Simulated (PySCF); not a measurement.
## Electronic structure of C4H9Si (SMILES [SiH3][C]1CCC1) (doublet) in real space

Input file:

```
{"job": {"kind": "epr", "basis": "pcH-1"}, "charge": 0, "multiplicity": 2}
Si     2.101718     0.627313    -0.039442
C      0.335590     0.106435    -0.031222
C     -0.375407    -1.159759    -0.390228
C     -1.703315    -0.507846     0.031296
C     -0.932570     0.769929     0.402956
H      2.832487    -0.222612    -0.982954
H      2.732417     0.495804     1.285674
H      2.189016     2.037643    -0.435048
H     -0.081436    -2.033465     0.197902
H     -0.306467    -1.440899    -1.444335
H     -2.419934    -0.380326    -0.777544
H     -2.199971    -0.995470     0.867673
H     -0.969232     1.041240     1.461459
H     -1.203574     1.661539    -0.168353
```

Run with:

```sh
OMP_NUM_THREADS=1 python probes_run.py task.json out
```

Geometry: GFN2-xTB.

Method: UKS B3LYP, pcH-1 on C H Si, non-relativistic, mean-field spin-orbit, GIAO (PySCF).

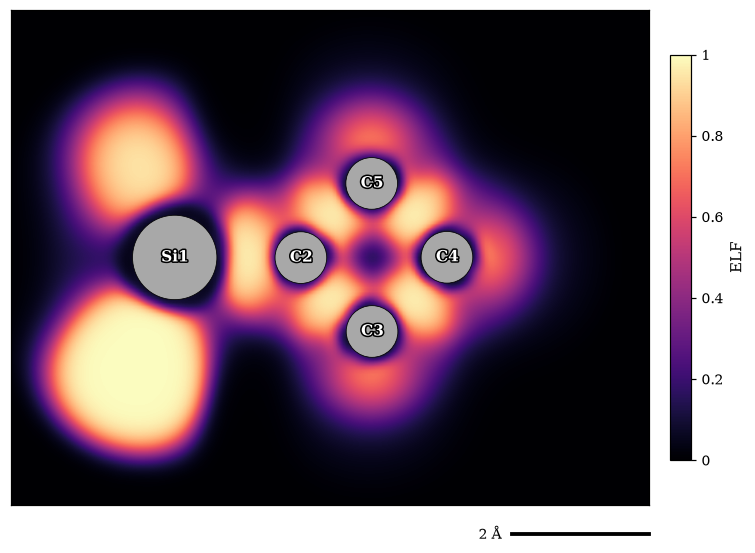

Figure 1. ELF on the plane of atoms C3, C2 and C5. Grey discs cover the atomic cores.

**Read the bonding off the picture.**

- The plane passes through Si and C nuclei.
- C–C (1.50 Å): the ELF peaks at about 0.95 between the atoms (localised, covalent bonding).
- C–Si (1.84 Å): the ELF peaks at about 0.95 between the atoms; a shared electron pair.
- C–C (1.54 Å): the ELF peaks at about 0.95 between the atoms, as expected for a covalent bond.

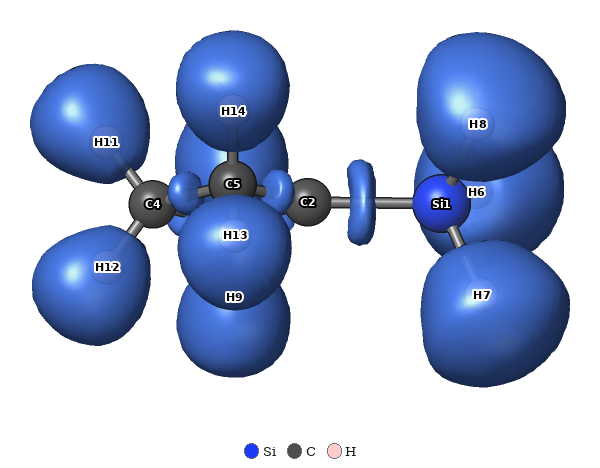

Figure 2. Isosurface of the electron localisation function at 0.9 (blue), seen from one side. Core shells and regions of very low density are left out.

**Where are the electrons localised?**

The surface consists of four regions between bonded C–C atoms (shared pairs), one region between bonded C–Si atoms (shared pairs) and nine regions around hydrogen nuclei.

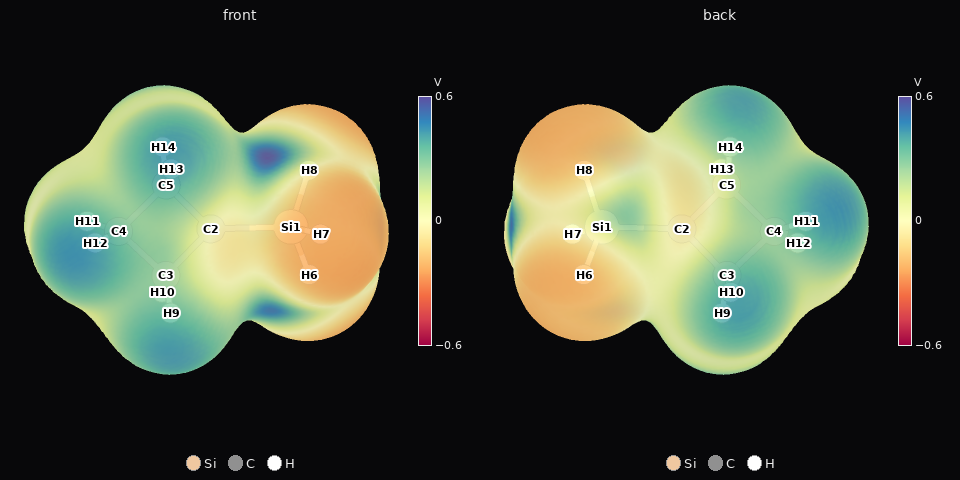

Figure 3. The molecular electrostatic potential painted on the density surface at 0.001 e/bohr³, seen from the front and from behind; red is negative and blue positive.

**Describe the electrostatic potential map.**

The most negative region (about −0.2 V) lies over H6, H7 and H8, the most positive (about +0.5 V) over Si1.

Timing: the PySCF run behind this (14 atoms in its input) took 39 s on one thread of Arm Neoverse V1, with a peak memory of 0.86 GiB. The host was shared with other jobs, which can slow a run.
